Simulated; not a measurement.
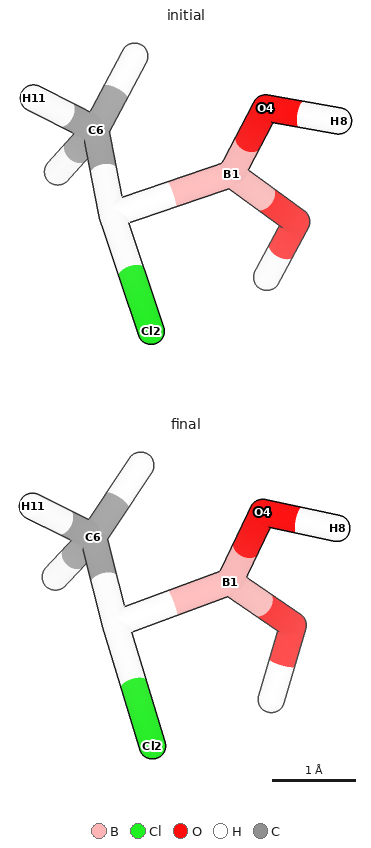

The structure of CH₆BClO₂ before (top) and after (bottom) a constrained relaxation, at one scale.

The picture is a stick view, seen at a tilt.

The reaction that was planned forms B1–C6, Cl2–H5 and breaks B1–Cl2, H5–C6 (atoms numbered from 1 in input order).

These are results of RKS PBE0-D4/def2-SVP, not measurements.

Input file:
```yaml
crystal:
  periodic: [false, false, false]
  atoms:
    - {symbol: B, position_ang: [-0.460800, 0.395400, 0.199800]}
    - {symbol: Cl, position_ang: [1.200500, 1.787100, -0.836500]}
    - {symbol: O, position_ang: [-1.492800, 0.541300, -0.643400]}
    - {symbol: O, position_ang: [-0.477700, 0.732200, 1.495100]}
    - {symbol: H, position_ang: [0.958800, 0.132300, -0.353900]}
    - {symbol: C, position_ang: [0.606400, -1.071900, -0.034600]}
    - {symbol: H, position_ang: [-1.344600, 0.420100, -1.578400]}
    - {symbol: H, position_ang: [-1.059300, 1.452000, 1.737500]}
    - {symbol: H, position_ang: [0.683000, -1.514100, -1.025700]}
    - {symbol: H, position_ang: [-0.140200, -1.651400, 0.510100]}
    - {symbol: H, position_ang: [1.526800, -1.223000, 0.529800]}
basis:
  gaussian: {orbitals: def2-SVP}
hamiltonian: {xc: pbe0, dispersion: d4}
relax: {f_tol: 0.04, max_steps: 150, escape_saddle: false, constraints: [{distance: [0, 5]}, {distance: [1, 4]}, {distance: [0, 1]}, {distance: [4, 5]}]}
```

Launched with:
```bash
dft run in.yaml --threads 8 --pin off --events-out ev --progress --plain --max-ram 19148MiB
```

**What changed between the two?**

The energy falls by 2.57 kcal/mol in 6 geometry steps. Largest force component left free by the constraints: 0.66 eV/Å at the start, 0.023 eV/Å at the end. The largest move after the best rigid fit is that of H7, 0.31 Å. Largest moves by element: H 0.31 Å, Cl 0.16 Å, O 0.12 Å, C 0.04 Å, B 0.03 Å. Some distances before and after: B1–H5 1.546 → 1.492 Å, B1–O3 1.341 → 1.355 Å, C6–H10 1.091 → 1.102 Å, O3–H7 0.954 → 0.965 Å. Bond angles that change, for instance: H5–C6–H10 143.5° → 135.2°, B1–O3–H7 118.9° → 111.6°, B1–O4–H8 116.2° → 111.5°. Among other motions, groups turn about B1–O3 by about 30°. The run took 8.5 s on 8 threads of Arm Neoverse V1 (shared host).
